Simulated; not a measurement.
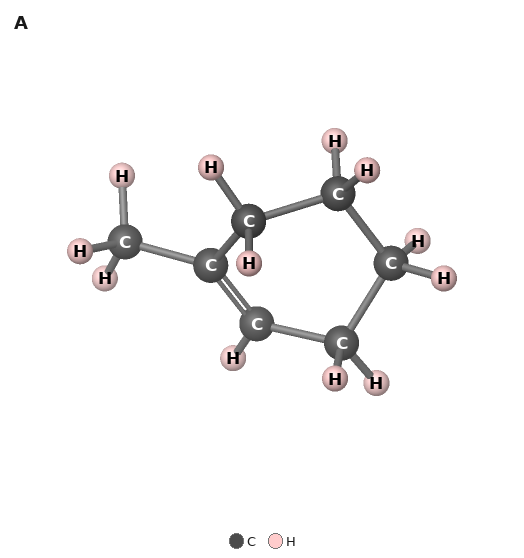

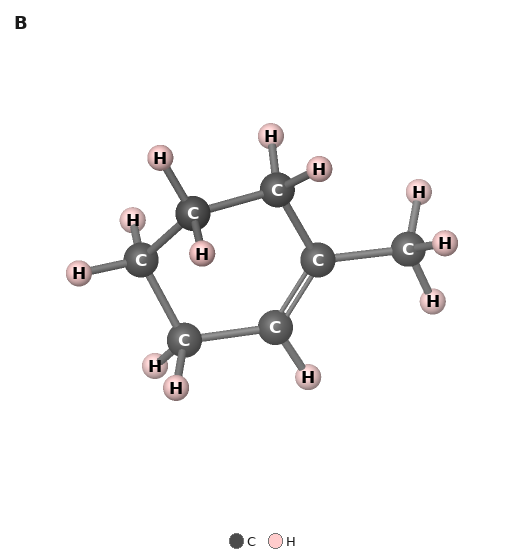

2 stationary structures of one formula. Geometries: PBE0-D4/def2-TZVP. Electronic energies: CCSD(T)/CBS (MP2 limit from def2-TZVPP and def2-QZVPP plus CCSD(T) − MP2), without zero-point energy. No frequency run is at hand to confirm each as a minimum.

Are they conformers, stereoisomers or constitutional isomers?

They are conformers of C7H12: `CC1=CCCCC1`.

Rank them by energy, lowest first.

B is lowest; A lies 5.2 kcal/mol above it.
